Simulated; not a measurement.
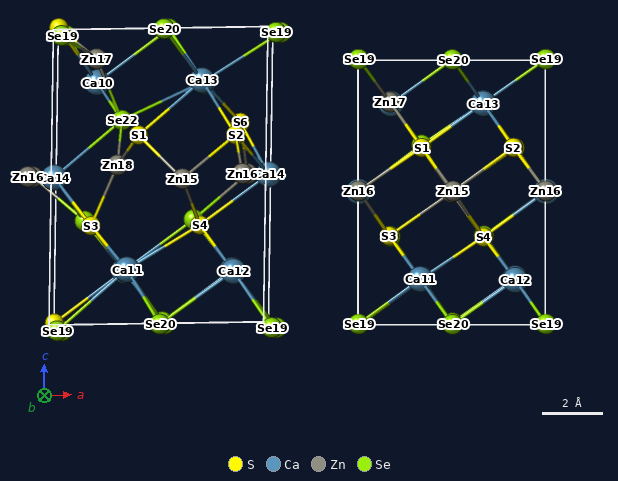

Two geometries of a crystal of Ca$_{4}$Zn$_{2}$Se$_{3}$S$_{3}$ (a generated structure, set up in P1) (coarse preliminary run), drawn at one scale. One is the start of a relaxation, the other its converged end. Style: ball-and-stick. Shown: the cell of the calculation (origin shifted), along the b axis.

Method: DFT PBE, scalar-relativistic, plane waves, PAW. Set-up: plane-wave cutoff 420 eV; k-point mesh 2 × 2 × 1; occupations gaussian; smearing width 0.1 eV; mesh shifted by (0.5, 0.5, 0); no spin polarisation; cell and atoms relaxed; force threshold 0.04 eV/Å; at most 50 steps.

Q: Which of the two is the end point?

A: The left one is the relaxed one. Case: elements placed on the rock salt lattice at random. After 15 accepted moves (18 points after the start) the energy has fallen by 14.027 eV per cell of the calculation. Largest force component: 2 eV/Å at the start, 0.021 eV/Å at the end. The pressure goes from 32.00 to 0.00 GPa. The line search rejected the trial step at point 13 of the run. At 2 points the geometry stayed and the basis and grid were re-selected for the new cell (energy shift of 0.144 eV per cell of the calculation at most each time). The largest move relative to the cell is that of a Zn atom, 1.60 Å roughly along [−3 −3 1]. By element the largest moves are Zn 1.60 Å, S 0.74 Å, Se 0.64 Å, Ca 0.23 Å. Cell: a 7.257 → 8.178 Å (+12.7 %), b 7.257 → 8.047 Å (+10.9 %), c 8.888 → 9.911 Å (+11.5 %), β 90.0° → 88.5°, γ 120.0° → 117.1°. Volume +43.2 %. Among the contacts that change: S–Zn 2.609 → 4.403 Å, Se–Zn 2.588 → 4.263 Å, Se–Zn 2.634 → 4.271 Å, S–Zn 2.576 → 4.039 Å. Bonds break, among them: Se–Zn (2.59 → 3.73 Å), Se–Zn (2.59 → 4.26 Å), Se–Zn (2.63 → 4.27 Å), S–Zn (2.55 → 3.65 Å). Among the angles between lasting bonds that change: Ca–S–Zn 178.5° → 124.9°, S–Zn–S 91.4° → 138.0°, S–Zn–Se 178.6° → 138.9°. The space group stays P1 (No. 1).

Timing: the PBE cell relaxation behind this (24 atoms in its input) took 2.5 min of wall time on 4 threads of Arm Neoverse V2, with a peak memory of 1.2 GiB. The command was `dft run input.yaml --threads 4 --pin off --max-ram 9216MiB --backend cpu --events-out ev --progress --plain --runs-dir out`. The host was shared, so the time is rough. The program was a development build.
